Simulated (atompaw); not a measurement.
Pseudopotential generation for Br

Bromine (Br, Z = 35), core [Ar] 3d10, reference valence 4s1.5 4p5.5, valence charge 7. Level asked for: PAW (atompaw) potential, LDA (PW92), scalar-relativistic, made with atompaw 4.2.0.5.

### Input file
```
Br 35
LDA-PW scalarrelativistic loggrid 1500 logderivrange -4 5 226
4 4 3 0 0 0
4 0 1.5
4 1 5.5
0 0 0
c
c
c
v
c
c
v
c
1
1.90 1.60 1.55 1.30
y
-0.75
n
y
0.55
n
custom rrkj vanderbiltortho besselshape
2 1 troulliermartins
1.90
1.90
1.90
1.90
```

The lines that ask for output files, and the closing END, are left off the end of the input.

Command:
```bash
atompaw < Br.input > Br.log
```

### Output
```
 Completed calculations for Br (AE)

 Exchange-correlation type: LDA, Perdew-Wang correlation

 Radial integration grid is logarithmic
 r0 =   2.4221331E-04 h =   8.4774659E-03   n =      1500 rmax =   8.0000000E+01

 Scalar relativistic calculation

 AEatom converged in  34 iterations
   nz     =  35.00
   delta  =       4.104905914288E-17

 All Electron Orbital energies:
  n  l      occupancy      energy
  1  0      2.0000000E+00 -9.7729088E+02
  2  0      2.0000000E+00 -1.2724998E+02
  3  0      2.0000000E+00 -1.7491284E+01
  4  0      1.5000000E+00 -1.5232207E+00
  2  1      6.0000000E+00 -1.1235195E+02
  3  1      6.0000000E+00 -1.2788038E+01
  4  1      5.5000000E+00 -6.1018659E-01
  3  2      1.0000000E+01 -4.9808502E+00

 Total energy
   Total                    :    -5205.77659203564599

 ---
 Completed calculations for Br (SC)

 Exchange-correlation type: LDA, Perdew-Wang correlation

 Radial integration grid is logarithmic
 r0 =   2.4221331E-04 h =   8.4774659E-03   n =      1500 rmax =   8.0000000E+01

 Scalar relativistic calculation

 SCatom converged in   1 iterations
   nz     =  35.00
   delta  =       8.321914079587E-17

 Valence Electron Orbital energies:
  n  l      occupancy      energy
   4  0      1.5000000E+00 -1.5232207E+00
   4  1      5.5000000E+00 -6.1018659E-01

 Total energy
   Total                    :    -5205.77659203223448
   Valence                  :     -197.08598454515430

 PAW parameters:
       lmax =            1
         rc =    1.9028255338295477
        irc =         1059
   rc_shape =    1.6060328437860341
    rc_vloc =    1.5524774355637985
    rc_core =    1.3103232389171118
   Vloc: Norm-conserving Troullier-Martins with l= 2;e=   1.0000E+00
   Projector type: RRKJ pseudization + Vanderbilt ortho.
   Bessel compensation charge shape zeroed at   1.6060E+00

 Number of basis functions     4
 No.   n  nodes  l      Energy         Cp coeff         Occ
  1    4    3    0   -0.1523221E+01 -0.2672322E+04  0.1500000E+01
  2  999    4    0   -0.7500000E+00 -0.4598011E+03  0.0000000E+00
  3    4    2    1   -0.6101866E+00 -0.4043196E+04  0.5500000E+01
  4  999    3    1    0.5500000E+00 -0.4756315E+03  0.0000000E+00

 Eigenvalues of overlap operator (in the basis of projectors):
    1       -1.77416644E+10
    2       -5.22257420E+08
    3        1.16392434E-01
    4        6.00440502E-01

The overlap operator has at least one negative eigenvalue!
It might be not positive definite...
Program is stopping.
This probably means that your projectors are too similar
or that your PAW basis is incomplete.
Advice: try to change your input parameters (f.i. : reference energies).
```

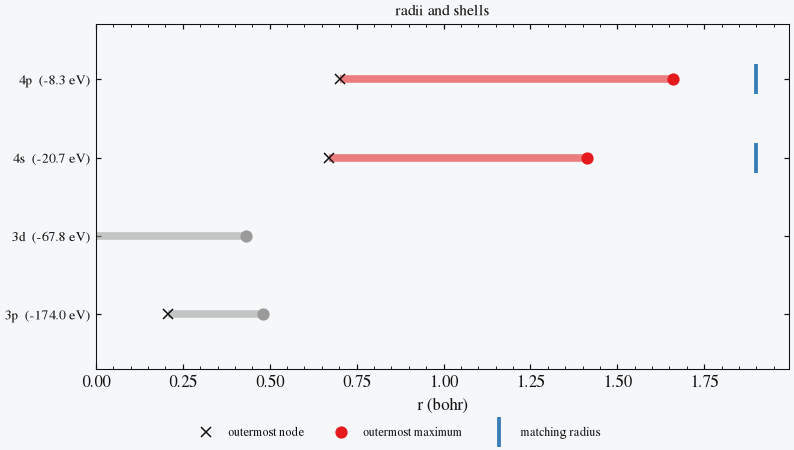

**Figure 1.** Outer shells of the all-electron reference atom: each bar runs from the outermost node (or the nucleus) to the outermost maximum of u(r); the tick is the radius chosen for the pseudo-wave. Shells without a tick have no pseudo-wave of their own. Levels, nodes and maxima are from ld1.x, scalar-relativistic.

- Radii against the shells: 4s: 1.90 bohr, outside the maximum; 4p: 1.90 bohr, outside the maximum.

### What the run reported

- outcome: ended with an error
- hardware: 1 CPU thread, shared host
- wall time: 6.3 s

### Diagnosis

The generator stopped with the message “atompaw: The overlap operator has at least one negative eigenvalue!”. In words: the overlap operator built from these waves and projectors is not positive definite.
